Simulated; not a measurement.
**CaSe(001) slab, 2 layers: the cell at rest**

Wanted: the relaxed cell of CaSe(001) slab, 2 layers.

Program: an electronic-structure code. Level of theory: DFT PBEsol, scalar-relativistic, plane waves, PAW; PAW set soft_1. Results are calculated unless marked as measured.

## (1) Set-up

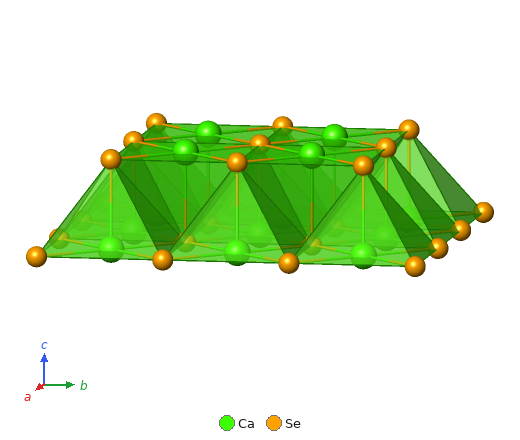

The starting structure, seen slightly off an axis (calcium green, selenium orange). 2×2×1 cells are drawn. Some periodic images of atoms are drawn too.

The cell holds 4 atoms: 2 Ca and 2 Se. Cell: a = 4.186 Å, b = 4.186 Å, c = 15.960 Å, α = 90.0°, β = 90.0°, γ = 90.0°. Vacuum lies along c.

## (2) A coarse first look

A quick single point on a coarse mesh tells whether the cell has a gap and how far it is from rest, which sets the k mesh and smearing that follow.

The program solves this slab on a cell height of its own, 29.7 Å, in place of the one typed.

input.yaml reads:

```yaml
crystal:
  lattice:
    - [2.96, 2.96, 0.0]
    - [-2.96, 2.96, 0.0]
    - [0.0, 0.0, 15.96]
  atoms:
    - { symbol: Ca, position: [0.0, 0.0, 0.407268] }
    - { symbol: Ca, position: [0.5, 0.5, 0.592732] }
    - { symbol: Se, position: [0.5, 0.5, 0.407268] }
    - { symbol: Se, position: [0.0, 0.0, 0.592732] }
  periodic: [true, true, false]
kpoints:
  mp_grid: { grid: [4, 4, 1] }
hamiltonian:
  xc: pbesol
  pseudopotentials: { kind: paw, paw: { folder: soft_1 }, xc_functional: pbe }
scf:
  occupations: { method: gaussian, width: 0.1 }
output:
  forces: true
  stress: true
  eigenvalues: true
```

Command:

```
> dft run input.yaml --threads 4 --pin off --max-ram 16384MiB --backend cpu --events-out ev --progress --plain --runs-dir out
```

Numbers of over 12 decimals in the logs are rounded to 6 here.

What it wrote:

```text
[...]
k-point 1: bands = [... 22 lower, -5.6129, -5.2096, -5.0433, -4.9278, -1.1904 (-1.1904°), -1.0673 (-1.0673°), -0.6626 (-0.6626°), -0.4491 (-0.4491°), ... 2 higher]
  k-point 2: bands = [... 22 lower, -5.3956, -5.3956, -5.3676, -5.3676, -0.5144, -0.5144, 0.4458, 0.4458, ... 2 higher]
  k-point 5: bands = [... 22 lower, -5.6627, -5.6627, -5.1252, -5.1252, -1.5794, -1.5794, 0.3142, 0.3142, ... 2 higher]
  ° read free of the cell's end (the report's vacuum.weakly_bound_levels)
[key lines of the parts left out:]
SCF converged after 8 iterations
Free energy (F): -14443.058002 eV
Fermi energy:    -3.280416 eV
P = ½ c Tr σ = -2.6644 N/m
```

Elapsed: 2.1 s, on 4 threads of Arm Neoverse V2, shared host; peak memory 0.82 GiB; 7.8 s of CPU time.

A gap read on the k-mesh alone can miss the band edges.

This step gave:

```
gap on the k-mesh  : 2.344 eV
direct gap on mesh : 2.344 eV
area per atom      : 4.381 Å²
```

The coarse mesh shows a gap of 2.34 eV.

## (3) Relaxation

Harmonic phonons are second derivatives at a point where the forces vanish, and they are wanted at zero stress, so atoms and cell are relaxed first.

The program solves this slab on a cell height of its own, 29.7 Å, in place of the one typed.

input.yaml, the sections that differ from step 2:

```yaml
kpoints:
  mp_grid: { grid: [6, 6, 1] }
scf:
  occupations: { method: gaussian, width: 0.02 }
output:
  forces: true
  stress: true
  eigenvalues: true
  write_density: true
  write_potential: true
  elf: true
  volumetric_format: npy
relax:
  adjacent_minimum: "off"
  f_tol: 0.005
  max_steps: 80
  cell: { stress_2d_tol: 0.02 }
# crystal, hamiltonian: as in step 2
```

What it wrote:

```text
[...]
Crystal: 4 atoms, lattice volume = 520.790 Å³
Basis set: ecut = 420 eV, 10067 PW (Γ), exchange–correlation on 60×60×400 points (8 copies of the dense FFT grid, shifted against one another)
Bands: 32, of which v1, the nominal top of the filled ones, is band 26 counted from 1 (25 counted from 0)
Symmetry: 16 space group operations
[...]
k-points: 10 of 36
[...]
SCF iter   1: F=—  HF=-14444.116298 eV  |F-HF|=—  |Δ(HF+E_count)|=         —  Δρ=1.37e-2  dr2=3.48e0  ethr=3.10e-3  ⟨swp⟩=21.7  Hψ=2937  notcnv=0
[...]
SCF iter  10: F=-14443.072238 eV  HF=-14443.072238 eV  |F-HF|=8.00e-11  |Δ(HF+E_count)|=   3.88e-9  Δρ=9.78e-8  dr2=3.81e-11  ethr=1.64e-12  ⟨swp⟩=7.0  Hψ=1844  notcnv=0
SCF 1 converged in 10 iterations: F = -14443.072238 eV  dr2 = 3.81e-11
[...]
relax step   1: F+E_penalty+E_count = -14443.07223812 eV  Δ(F+E_penalty+E_count) = +0.000e0 eV  max|allowed force component| = 5.045e-1 eV/Å  Δτ_max = 0.0000 Å  P = -2.712 N/m  Ω = 520.790 Å³  fix = [c, alpha, beta]  reactions: c +0.000 N/m  (10 SCF iters, dr2 threshold 1.00e-7 eV, accepted)
Crystal: 4 atoms, lattice volume = 503.193 Å³
Basis set: ecut = 420 eV, 9843 PW (Γ), exchange–correlation on 60×60×400 points (8 copies of the dense FFT grid, shifted against one another)
[...]
iter 1 solved again at ethr=7.33e-5 eV; its pass at ethr=3.10e-3 eV (dr2=3.81e-2 eV) is discarded
[...]
SCF iter   7: F=-14443.195908 eV  HF=-14443.195908 eV  |F-HF|=3.46e-8  |Δ(HF+E_count)|=   4.12e-7  Δρ=2.66e-6  dr2=2.61e-8  ethr=6.78e-10  ⟨swp⟩=10.2  Hψ=2494  notcnv=0
the search or the solves at the SCF's close seem to have found levels that the self-consistency loop had missed (the run counts 1). By its estimate they hold under 1e-12 electrons; where the run keeps them, the occupations were computed again with them
SCF 2 converged in 7 iterations: F = -14443.195908 eV  dr2 = 2.61e-8
relax step   2: F+E_penalty+E_count = -14443.19590836 eV  Δ(F+E_penalty+E_count) = -1.237e-1 eV  max|allowed force component| = 2.735e-1 eV/Å  Δτ_max = 0.1958 Å  P = -1.078 N/m  Ω = 503.193 Å³  energy of the carried Pulay correction = +7.283e-5 eV  fix = [c, alpha, beta]  reactions: c +0.000 N/m  (7 SCF iters, dr2 threshold 4.00e-7 eV, accepted)
Crystal: 4 atoms, lattice volume = 496.655 Å³
Basis set: ecut = 420 eV, 9715 PW (Γ), exchange–correlation on 60×60×400 points (8 copies of the dense FFT grid, shifted against one another)
[...]
SCF iter   6: F=-14443.229063 eV  HF=-14443.229063 eV  |F-HF|=4.86e-8  |Δ(HF+E_count)|=   3.59e-8  Δρ=3.64e-6  dr2=4.53e-8  ethr=7.69e-10  ⟨swp⟩=19.2  Hψ=2964  notcnv=0
SCF 3 converged in 6 iterations: F = -14443.229063 eV  dr2 = 4.53e-8
relax step   3: F+E_penalty+E_count = -14443.22906310 eV  Δ(F+E_penalty+E_count) = -3.315e-2 eV  max|allowed force component| = 3.689e-2 eV/Å  Δτ_max = 0.0617 Å  P = -0.515 N/m  Ω = 496.655 Å³  energy of the carried Pulay correction = +1.005e-4 eV  fix = [c, alpha, beta]  reactions: c +0.000 N/m  (6 SCF iters, dr2 threshold 4.00e-7 eV, accepted)
[...]
relax step   4: F+E_penalty+E_count = -14443.23242287 eV  Δ(F+E_penalty+E_count) = -3.360e-3 eV  max|allowed force component| = 7.698e-3 eV/Å  Δτ_max = 0.0111 Å  P = -0.041 N/m  Ω = 491.617 Å³  energy of the carried Pulay correction = +1.221e-4 eV  fix = [c, alpha, beta]  reactions: c +0.000 N/m  (6 SCF iters, dr2 threshold 3.95e-7 eV, accepted)
[...]
relax step   5: F+E_penalty+E_count = -14443.23245058 eV  Δ(F+E_penalty+E_count) = -2.771e-5 eV  max|allowed force component| = 2.981e-3 eV/Å  Δτ_max = 0.0025 Å  P = +0.007 N/m  Ω = 491.227 Å³  energy of the carried Pulay correction = +1.238e-4 eV  fix = [c, alpha, beta]  reactions: c +0.000 N/m  (5 SCF iters, dr2 threshold 3.70e-9 eV, accepted)
[...]
SCF iter   1: F=—  HF=-14443.232247 eV  |F-HF|=—  |Δ(HF+E_count)|=         —  Δρ=1.05e-5  dr2=1.05e-7  ethr=1.29e-6  ⟨swp⟩=5.9  Hψ=3977  notcnv=0  defer=1
eigensolver tolerance schedule: the retry pair's looser diagonalisation over-reported the residual by 6409.35 of it (diagonalisation noise at an unbounded share of the residual, at the tolerance the schedule requests for it); recorded, not acted on — ethr = c·dr2/N_el stays at c = 1.0e-1
[...]
SCF iter   2: F=—  HF=-14443.232296 eV  |F-HF|=—  |Δ(HF+E_count)|=   4.83e-5  Δρ=5.48e-6  dr2=3.77e-8  ethr=2.01e-10  ⟨swp⟩=4.8  Hψ=960  notcnv=0
[...]
SCF iter   6: F=-14443.232296 eV  HF=-14443.232296 eV  |F-HF|=7.28e-11  |Δ(HF+E_count)|=  5.46e-11  Δρ=1.98e-8  dr2=1.27e-12  ethr=1.00e-12  ⟨swp⟩=10.7  Hψ=2019  notcnv=0
SCF 6 converged in 6 iterations: F = -14443.232296 eV  dr2 = 1.27e-12
relax step   6: F+E_penalty+E_count = -14443.23229582 eV  Δ(F+E_penalty+E_count) = +1.548e-4 eV  max|allowed force component| = 2.990e-3 eV/Å  Δτ_max = 0.0000 Å  P = +0.008 N/m  Ω = 491.227 Å³  fix = [c, alpha, beta]  reactions: c +0.000 N/m  stress off target by 7.97e-3 N/m on what of the cell is left free  SCF on the basis re-selected at this cell (its energy is not comparable with the rows above)  (6 SCF iters)
basis re-selected at this cell: Δ(F+E_penalty+E_count) = +1.548e-4 eV, ΔP = +0.001 N/m vs the last step (what re-selecting the basis moved, of the pressure what is left beyond the Pulay correction that the steps carried, after the strain that the cell walked since its last selection, with what the two solves' SCF thresholds leave and, on support functions, any second-order correction that the steps lacked; it is no m [...]
WARN: The output density's exchange-correlation potential varies sharply where the density is thin. Do not read a vacuum level from v_tot or v_xc, or from such a field of the output density. On a cell that repeats whose density bears no net charge and no dipole along the vacuum's axis use v_es (v_loc + v_h of the components); under efield.dipole_correction with no amplitude use v_es + v_field, which holds any externa [...]
SCF converged after 6 iterations
Free energy (F): -14443.232296 eV
[...]
Internal energy: -14443.232296 eV  (E = F + TS)
E sigma→0 (E₀):  -14443.232296 eV
Fermi energy:    -3.787038 eV
[...]
--- Forces (eV/Å), atoms counted from 1 ---
  atom   1  Ca     0.00000000    -0.00000000    -0.00175268
  atom   2  Ca     0.00000000    -0.00000000     0.00175268
  atom   3  Se     0.00000000     0.00000000    -0.00298956
  atom   4  Se     0.00000000     0.00000000     0.00298956
  max |Σ_I F_I| component: 3.03e-28 eV/Å
--- 2D stress c σ (N/m, compression-positive) ---
        0.007972      -0.000000       0.000000
        0.000000       0.007972       0.000000
        0.000000       0.000000       0.000000
  P = ½ c Tr σ = 0.0080 N/m
--- Band table (eV; the first three rows and the last of 10) ---
  k-point 0: bands = [... 22 lower, -5.2385, -5.2385, -4.9039, -4.9039, -2.6703, -1.8107 (-1.8107°), -1.6712 (-1.6712°), -0.6830, ... 2 higher]
  k-point 1: bands = [... 22 lower, -5.6905, -5.5943, -5.4316, -5.1768, -1.9997, -1.5141 (-1.5141°), -1.0815 (-1.0815°), -0.8501 (-0.8501°), ... 2 higher]
  k-point 2: bands = [... 22 lower, -6.1511, -5.7503, -5.7140, -5.6288, -1.1792, -0.9121 (-0.9121°), -0.4846 (-0.4846°), -0.2011 (-0.2011°), ... 2 higher]
  k-point 9: bands = [... 22 lower, -6.2607, -6.2607, -5.5700, -5.5700, -2.1816, -2.1816, 0.4190, 0.4190, ... 2 higher]
  ° read free of the cell's end (the report's vacuum.weakly_bound_levels)
--- Relaxed structure (5 steps of the walk, 5 accepted, 1 SCFs on fresh bases) ---
  F+E_penalty+E_count = -14443.23229582 eV   max|allowed force component| = 2.990e-3 eV/Å   (the final SCF, on the basis selected at the relaxed cell)
  cell:  # Å, volume = 491.2267 Å³
    - [2.874759, 2.874759, 0.0]
    - [-2.874759, 2.874759, 0.0]
    - [0.0, 0.0, 29.720011]
  atoms:
    - { symbol: Ca, position: [0, 0, 0.222845] }
    - { symbol: Ca, position: [0.500000, 0.500000, 0.314167] }
    - { symbol: Se, position: [0.500000, 0.500000, 0.216256] }
    - { symbol: Se, position: [0, 0, 0.320756] }
```

Wall time 20 s (4 threads); peak memory 0.87 GiB; 74 s of CPU time.

Relaxation path:

```tsv
step	energy less that of the first step (eV)	largest force component (eV/Å)	volume (Å³)
1	0.0000	0.5045	520.79
2	-0.1237	0.2735	503.19
3	-0.1568	0.0369	496.65
4	-0.1602	0.0077	491.62
5	-0.1602	0.0030	491.23
6*	-0.1601	0.0030	491.23
```

Relaxation steps marked * repeat the geometry before them on a plane-wave basis chosen anew for their cell, so energy and pressure can jump there.

Forces are held to the 16 operations that the run works with; a distortion that breaks them can't arise in this run.

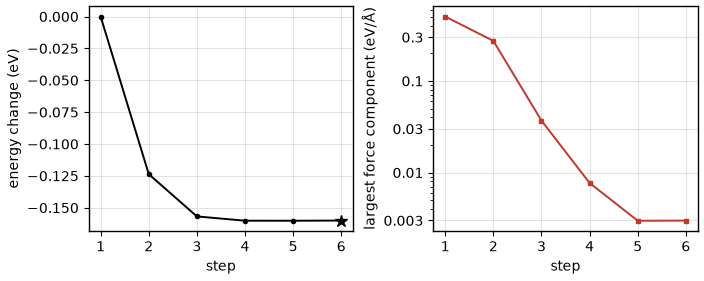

Energy and largest force along the relaxation. Stars mark steps on a basis chosen anew.

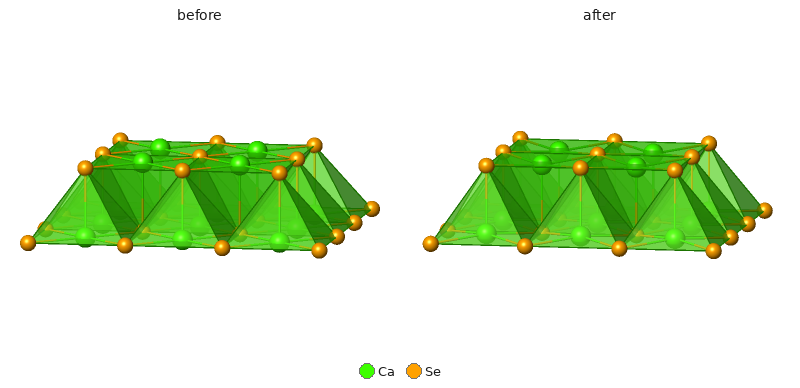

The structure before and after the relaxation, drawn at the same scale.

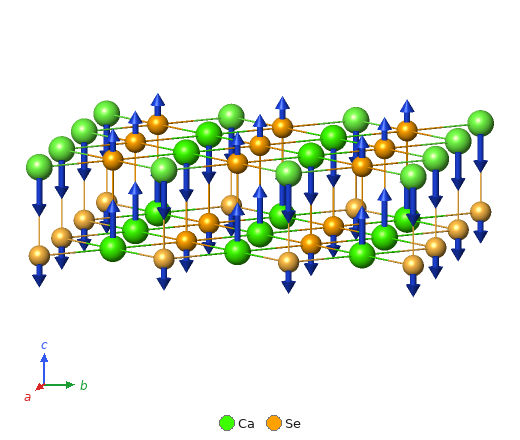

Displacements in the relaxation, exaggerated, measured against the changing cell; the longest in the cell stands for 0.12 Å. 2×2×1 cells are drawn. Some periodic images of atoms are drawn too.

```tsv
cell as run	before	after	change
a (Å)	4.186	4.066	-2.9 %
b (Å)	4.186	4.066	-2.9 %
```

The atoms that moved most (Å, along periodic axes as changes of fractional coordinates times the final cell, across vacuum about the mean position):

```tsv
atom	dx	dy	dz	length
Ca2	0.000	0.000	-0.123	0.123
Ca1	0.000	0.000	0.123	0.123
Se3	0.000	0.000	-0.073	0.073
Se4	0.000	0.000	0.073	0.073
```

Final coordinates:

```cif
data_structure
_symmetry_space_group_name_H-M 'P 1'
_symmetry_Int_Tables_number 1
_cell_length_a 4.0655
_cell_length_b 4.0655
_cell_length_c 29.7200
_cell_angle_alpha 90.000
_cell_angle_beta 90.000
_cell_angle_gamma 90.000
_cell_volume 491.23
loop_
_atom_site_label
_atom_site_type_symbol
_atom_site_fract_x
_atom_site_fract_y
_atom_site_fract_z
_atom_site_occupancy
Ca1 Ca 0.00000 0.00000 0.22285 1
Ca2 Ca 0.50000 0.50000 0.31417 1
Se3 Se 0.50000 0.50000 0.21626 1
Se4 Se 0.00000 0.00000 0.32076 1
```

Numbers from this step:

| Item | Value |
| --- | --- |
| gap on the k-mesh | 2.234 eV |
| direct gap on mesh | 2.234 eV |
| area per atom | 4.132 Å² |

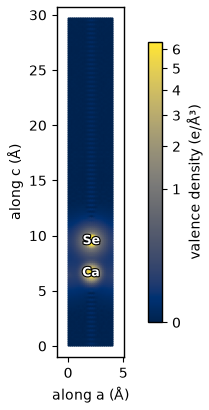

Valence density in the ac plane at fractional y = 0.000, with atoms of Ca and Se within 0.2 Å of it. It is the smooth field of the valence electrons, not physical close to the nuclei. The map starts off the cell's origin, so that atoms lie inside it. The colour scale is stretched toward low values.

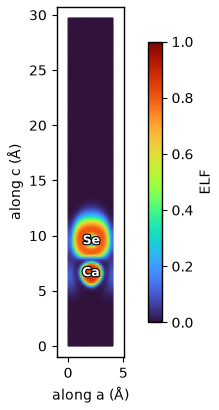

ELF in the ac plane at fractional y = 0.000, with atoms of Ca and Se within 0.2 Å of it. It is the smooth field of the valence electrons, not physical close to the nuclei. The map starts off the cell's origin, so that atoms lie inside it.

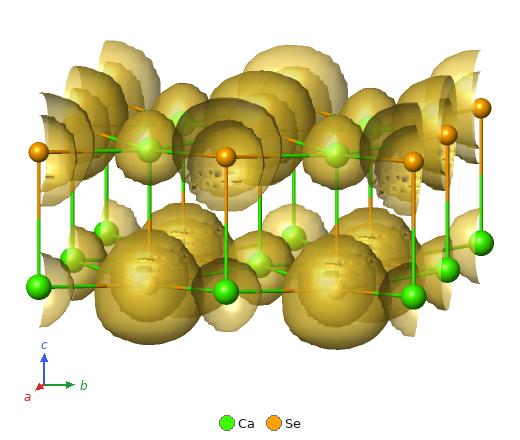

Surface of ELF = 0.78. 2×2×1 cells are drawn.

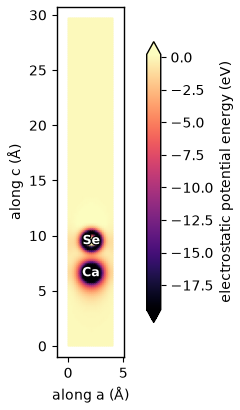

Electrostatic potential energy in the ac plane at fractional y = 0.000, with atoms of Ca and Se within 0.2 Å of it. With pseudopotentials it is smooth inside the atoms' cores, unlike the true potential. The map starts off the cell's origin, so that atoms lie inside it.

## (4) Tight relaxation

Phonons need a cell at rest on their own settings, so the relaxation is repeated with tight tolerances on forces and stress, using the mesh and the filling of the phonon run that follows.

input.yaml, the sections that differ from step 3:

```yaml
crystal:
  lattice:
    - [2.8747592736, 2.8747592736, 0.0]
    - [-2.8747592736, 2.8747592736, 0.0]
    - [0.0, 0.0, 29.72001088]
  atoms:
    - { symbol: Ca, position: [0.0, 0.0, 0.2228450239] }
    - { symbol: Ca, position: [0.5, 0.5, 0.3141668926] }
    - { symbol: Se, position: [0.5, 0.5, 0.2162562808] }
    - { symbol: Se, position: [0.0, 0.0, 0.3207556357] }
  periodic: [true, true, false]
kpoints:
  mp_grid: { grid: [8, 8, 1] }
scf:
  occupations: { method: fixed }
relax:
  adjacent_minimum: "off"
  f_tol: 0.001
  max_steps: 60
  cell: { stress_2d_tol: 0.002 }
# hamiltonian, output: as in step 3
```

What it wrote:

```text
[...]
Crystal: 4 atoms, lattice volume = 491.227 Å³
Basis set: ecut = 420 eV, 9635 PW (Γ), exchange–correlation on 60×60×400 points (8 copies of the dense FFT grid, shifted against one another)
Bands: 32, of which v1, the nominal top of the filled ones, is band 26 counted from 1 (25 counted from 0)
[... 1 set-up line as in the run before ...]
[...]
k-points: 15 of 64
[...]
--- Relaxed structure (3 steps of the walk, 3 accepted, 1 SCFs on fresh bases) ---
[...]
cell:  # Å, volume = 491.2060 Å³
    - [2.874699, 2.874699, 0.0]
    - [-2.874699, 2.874699, 0.0]
    - [0.0, 0.0, 29.72001088]
  atoms:
    - { symbol: Ca, position: [0, 0, 0.222834] }
    - { symbol: Ca, position: [0.5, 0.5, 0.314178] }
    - { symbol: Se, position: [0.5, 0.5, 0.216226] }
    - { symbol: Se, position: [0, 0, 0.320786] }
[key lines of the parts left out:]
SCF converged after 9 iterations
Free energy (F): -14443.233636 eV
Fermi energy:    -4.905886 eV
P = ½ c Tr σ = -0.0011 N/m
```

The job ended after 17 s (4 threads; peak memory 0.94 GiB; 65 s of CPU time).

Little changed from the start: no atom moved by 0.005 Å and no cell edge by 0.1 %.

Numbers from this step:

```yaml
gap_on_the_k_mesh: 2.235 eV
direct_gap_on_mesh: 2.235 eV
```

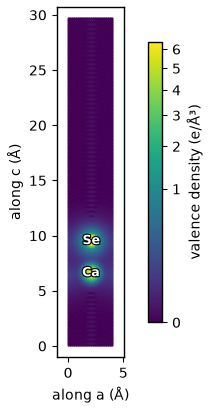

Valence density in the ac plane at fractional y = 0.000, with atoms of Ca and Se within 0.2 Å of it. It is the smooth field of the valence electrons, not physical close to the nuclei. The map starts off the cell's origin, so that atoms lie inside it. The colour scale is stretched toward low values.

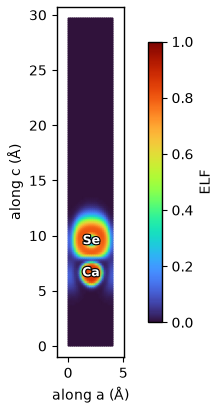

ELF in the ac plane at fractional y = 0.000, with atoms of Ca and Se within 0.2 Å of it. It is the smooth field of the valence electrons, not physical close to the nuclei. The map starts off the cell's origin, so that atoms lie inside it.

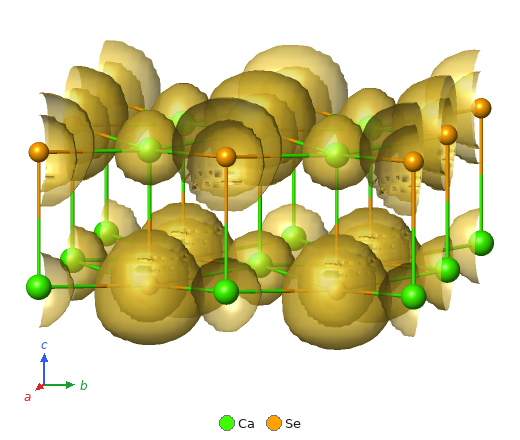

Surface of ELF = 0.78. 2×2×1 cells are drawn.

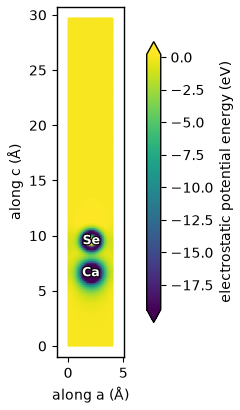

Electrostatic potential energy in the ac plane at fractional y = 0.000, with atoms of Ca and Se within 0.2 Å of it. With pseudopotentials it is smooth inside the atoms' cores, unlike the true potential. The map starts off the cell's origin, so that atoms lie inside it.

The largest force component left is 0.044 meV/Å, within the tolerances set.

## (5) What came out

| Property | Result |
| --- | --- |
| space group after relaxation (within 0.01 Å) | P4/nmm |
| lattice constant a | 4.065 Å |
| lattice constant b | 4.065 Å |
| area per atom | 4.13 Å² |
| gap on the k-mesh | 2.23 eV |

The largest force component left is 0.044 meV/Å, within the tolerances set. The relaxation keeps the symmetry of its start, so it says nothing on stability against lower symmetry. The PAW files were made for PBE and serve the other functionals too. The starting cell was built on a prototype and not taken from a measurement.

[Logs are printed without paths, hosts, clocks, repeated set-up lines and the standing remarks that a program may print on its own settings, such as how far it seeks lower states.]

[Hosts, paths, dates, database ids (printed as entryN), source tags and the programs' standing remarks are cut or masked in the printed files.]
